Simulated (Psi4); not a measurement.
**GeH2O (SMILES [O]=[GeH2]): PBE/cc-pVDZ-DK (sfX2C, sweep point 1)**

What is the vertical electron affinity of GeH2O at PBE/cc-pVDZ-DK (sfX2C, sweep point 1)? 

The calculation is run with Psi4 1.11.

## (1) The system as given

GeH2O has 4 atoms, charge 0, and is taken as a singlet. As SMILES, `[O]=[GeH2]`. The shape comes from GFN2-xTB, which is rough for such elements, and wasn't checked as a minimum.

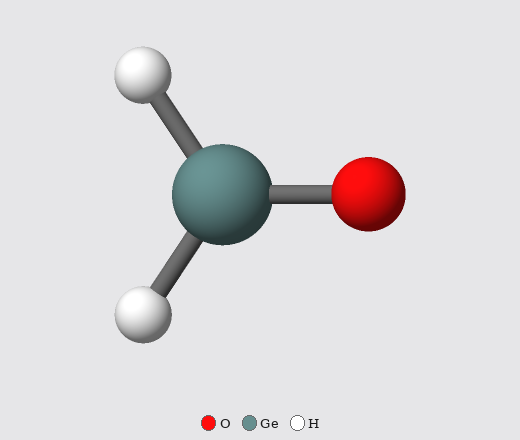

The structure, seen from a chosen angle (oxygen red, germanium teal, hydrogen white).

## (2) The energy at PBE/cc-pVDZ-DK (sfX2C, sweep point 1)

Contents of calc.dat:

```
memory 1600 mb

molecule molecule1 {
  0 1
  O     -0.057340    -0.939430     1.305970
  Ge    -0.001210    -0.020580     0.028630
  H     -1.112200     0.070350    -1.011580
  H      1.170750     0.889670    -0.323020
  units angstrom
  symmetry c1
}

set puream true
set scf_type pk
set dft_radial_points 99
set dft_spherical_points 590
set relativistic x2c

energy("pbe/cc-pVDZ-DK")
print_variables()
```

On the command line:

```
$ psi4 -n 1 calc.dat calc.out
```

calc.out:

```text
[...]
  Running in c1 symmetry.
[...]
  Nuclear repulsion =  111.550659830594327
[...]
  Multiplicity = 1
[...]
  Nalpha       = 21
  Nbeta        = 21
[...]
    Number of basis functions: 51
[...]
    WARNING: The X2C and Dirac Hamiltonians have substatially different eigenvalues!
             This is probably caused by the recontraction of the basis set.
[...]
   @RKS iter   1: -2174.12004193681241   -2.50704e+00   2.22811e-02 DIIS/ADIIS
[...]
   @RKS iter   9: -2174.77075270992918   -3.38832e-09   1.98989e-07 DIIS
[...]
    Orbital Energies [Eh]
    ---------------------
    Doubly Occupied:
       1A   -402.434711     2A    -50.425544     3A    -44.082835
       4A    -44.079098     5A    -44.078119     6A    -18.755789
       7A     -6.207793     8A     -4.273472     9A     -4.264682
      10A     -4.263693    11A     -1.113882    12A     -1.097617
      13A     -1.096563    14A     -1.095923    15A     -1.093126
      16A     -0.834709    17A     -0.496572    18A     -0.346085
      19A     -0.305232    20A     -0.277273    21A     -0.226139
[...]
  @RKS Final Energy: -2174.77075270992918
   => Energetics <=
    Nuclear Repulsion Energy =            111.5506598305943271
    One-Electron Energy =               -3248.4006839781172857
    Two-Electron Energy =                1051.2733945680499801
    DFT Exchange-Correlation Energy =     -89.1941231304563615
    Empirical Dispersion Energy =           0.0000000000000000
    VV10 Nonlocal Energy =                  0.0000000000000000
    Total Energy =                      -2174.7707527099291838
[...]
 Multipole Moments:
 ------------------------------------------------------------------------------------
     Multipole            Electronic (a.u.)      Nuclear  (a.u.)        Total (a.u.)
 ------------------------------------------------------------------------------------
 L = 1.  Multiply by 2.5417464519 to convert [e a0] to [Debye]
 Dipole X            :          0.0540458           -0.0112925            0.0427534
 Dipole Y            :          0.8818281           -0.1816981            0.7001300
 Dipole Z            :         -1.2258289            0.2525175           -0.9733114
 Magnitude           :                                                    1.1997270
[...]
```

It took 6.9 s on 1 thread of Intel Xeon 6975P-C (Granite Rapids), shared host; peak memory 0.74 GiB.

## (3) The doublet anion, same level

Contents of job.inp:

```
memory 1.6 GB

molecule {
  -1 2
  O     -0.057340    -0.939430     1.305970
  Ge    -0.001210    -0.020580     0.028630
  H     -1.112200     0.070350    -1.011580
  H      1.170750     0.889670    -0.323020
  symmetry c1
}

set {
  basis                cc-pVDZ-DK
  reference            uks
  puream               true
  scf_type             pk
  dft_radial_points    99
  dft_spherical_points 590
  maxiter              150
  relativistic         x2c
}

result, w = energy('pbe', return_wfn=True)
```

On the command line:

```
$ psi4 -n 1 job.inp job.out
```

job.out:

```text
[...]
  Running in c1 symmetry.
[...]
  Nuclear repulsion =  111.550659830594327
[...]
  Multiplicity = 2
[...]
  Nalpha       = 22
  Nbeta        = 21
[...]
    Number of basis functions: 51
[...]
    WARNING: The X2C and Dirac Hamiltonians have substatially different eigenvalues!
             This is probably caused by the recontraction of the basis set.
[...]
   @UKS iter   1: -2173.81544027862992   -2.20243e+00   2.48475e-02 ADIIS/DIIS
[...]
   @UKS iter   9: -2174.75601237278761   -1.80512e-08   9.56626e-07 DIIS
[...]
   @S^2 Observed:                7.520350937E-01
[...]
    Orbital Energies [Eh]
    ---------------------
    Alpha Occupied:
       1A   -402.149912     2A    -50.140571     3A    -43.796645
       4A    -43.795130     5A    -43.793657     6A    -18.476938
       7A     -5.922216     8A     -3.982518     9A     -3.981399
      10A     -3.981167    11A     -0.830260    12A     -0.812060
      13A     -0.810756    14A     -0.809899    15A     -0.809152
      16A     -0.569180    17A     -0.238261    18A     -0.097499
      19A     -0.049439    20A     -0.023376    21A      0.026154
      22A      0.132613
    Alpha Virtual:
      23A      0.200363    24A      0.261539    25A      0.319603
[...]
  @UKS Final Energy: -2174.75601237278761
   => Energetics <=
    Nuclear Repulsion Energy =            111.5506598305943271
    One-Electron Energy =               -3260.0256765111157620
    Two-Electron Energy =                1063.1786390288991697
    DFT Exchange-Correlation Energy =     -89.4596347211652017
    Empirical Dispersion Energy =           0.0000000000000000
    VV10 Nonlocal Energy =                  0.0000000000000000
    Total Energy =                      -2174.7560123727876089
[...]
 Multipole Moments:
 ------------------------------------------------------------------------------------
     Multipole            Electronic (a.u.)      Nuclear  (a.u.)        Total (a.u.)
 ------------------------------------------------------------------------------------
 L = 1.  Multiply by 2.5417464519 to convert [e a0] to [Debye]
 Dipole X            :          0.0360393           -0.0112925            0.0247468
 Dipole Y            :          0.5897448           -0.1816981            0.4080466
 Dipole Z            :         -0.8198393            0.2525175           -0.5673218
 Magnitude           :                                                    0.6992628
[...]
```

It took 8.7 s on 1 thread of Intel Xeon 6975P-C (Granite Rapids), shared host; peak memory 0.74 GiB.

## (4) Outcome

At PBE/cc-pVDZ-DK (sfX2C, sweep point 1):

| quantity | value |
| --- | --- |
| singlet GeH2O: total energy | -2174.77075 Eh |
| singlet GeH2O: dipole moment | 3.05 D |
| singlet GeH2O: HOMO energy | -6.15 eV |
| singlet GeH2O: LUMO energy | -2.80 eV |
| singlet GeH2O: HOMO–LUMO gap | 3.36 eV |
| doublet anion: total energy | -2174.75601 Eh |
| doublet anion: HOMO energy (highest over α and β) | 3.61 eV |
| doublet anion: LUMO energy (lowest over α and β) | 4.72 eV |
| doublet anion: ⟨S²⟩ | 0.752 |
| vertical electron affinity (to the doublet anion) | -0.401 eV |

What this shows: The anion lies 0.40 eV (38.7 kJ/mol) above the neutral: the electron isn't bound at this level, and such a value depends on the basis. Without diffuse functions anions come out too high. The HOMO (doublet anion) lies at positive energy, 3.61 eV, as semi-local functionals often give for anions; only total energies tell whether the electron is bound.
